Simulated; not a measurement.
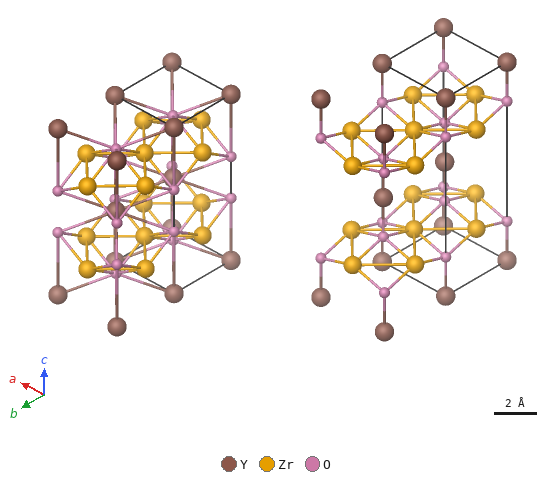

Two geometries of a crystal of YZr2O2 (a generated structure, set up in I4/mmm) (coarse preliminary run), drawn at one scale. One is the start of a relaxation, the other its converged end. Style: ball-and-stick. Shown: the conventional cell (2 times the calculation's cell), repeated 1 × 2 × 1 with one cell outlined, from a free direction. Lengths and directions refer to the drawn axes.

Method: DFT PBE, scalar-relativistic, plane waves, PAW. Settings: plane-wave cutoff 420 eV; k-point mesh 6 × 6 × 6; occupations gaussian; smearing width 0.1 eV; no spin polarisation; cell and atoms relaxed; force threshold 0.04 eV/Å; at most 70 steps.

**Which of the two is the end point?**

The right one is the relaxed one. After 17 accepted moves (21 points after the start) the energy has fallen by 4.194 eV per cell of the calculation. Largest force component: 1.3 eV/Å at the start, 0.0043 eV/Å at the end. Pressure: 13.20 GPa at the start and 0.12 GPa at the end. The line search rejected the trial steps at points 10, 14 of the run, counted from 0. At 2 points the geometry stayed and the basis and grid were re-selected for the new cell (energy shift of 0.250 eV per cell of the calculation at most each time). The largest moves relative to the cell, 2.04 Å, are those of O atoms. Zr and Y stay in place. Cell: a = b 3.934 → 4.230 Å (+7.5 %), c 9.622 → 11.488 Å (+19.4 %). Volume +38.0 %. Among the contacts that change: O–Y 3.031 → 4.587 Å, O–Y 3.608 → 2.267 Å, Y–Zr 3.108 → 3.567 Å, Zr–Zr 2.782 → 2.991 Å. Near contacts open: O–Y (3.03 → 4.59 Å). Bond angles that change, for instance: Zr–O–Zr 117.1° → 148.1°, Zr–O–Zr 74.2° → 85.7°. The space group stays I4/mmm (No. 139).

Run time: the PBE cell relaxation behind this (5 atoms in its input) took 2.6 min on one thread of Intel Xeon at 2.7 GHz, with a peak memory of 0.49 GiB. Command: `dft run input.yaml --threads 1 --pin off --max-ram 2560MiB --backend cpu --events-out ev --progress --plain --runs-dir out`. The host was shared, and the program was a development build.
